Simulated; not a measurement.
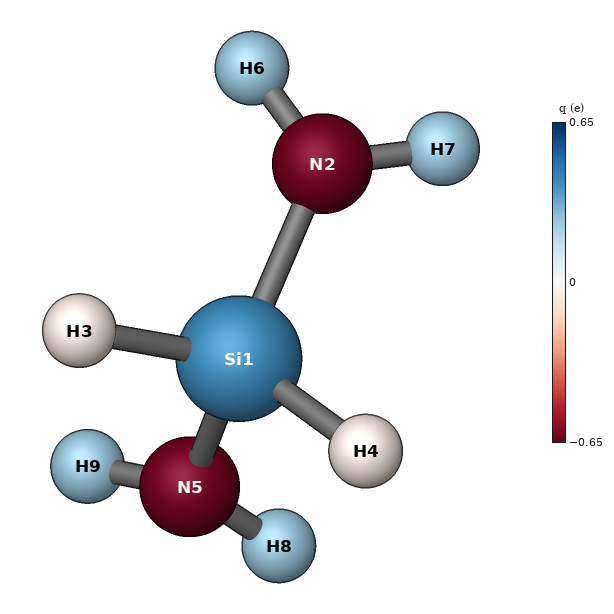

Atoms are coloured by their Mulliken charges. The geometry was computed by an optimisation with PBE0-D4/def2-TZVP. Method: RKS PBE0-D4/def2-TZVP.

Which atom carries the highest charge (most positive or least negative)?

Si1 (0.40 e).

And the lowest?

N2, N5 (−0.62 e).

Give the Mulliken charges atom by atom.

```tsv
atom	value (e)
Si1	0.40
N2	−0.62
H3	−0.05
H4	−0.05
N5	−0.62
H6	0.23
H7	0.23
H8	0.23
H9	0.23
```

Mulliken values depend strongly on the basis set and can even reverse the polarity of a bond.

The PBE0-D4/def2-TZVP vibrational analysis behind this (9 atoms in its input) needed 22 s (wall time) on 8 threads of Arm Neoverse V2. The host was shared with other jobs. The program was a development build.
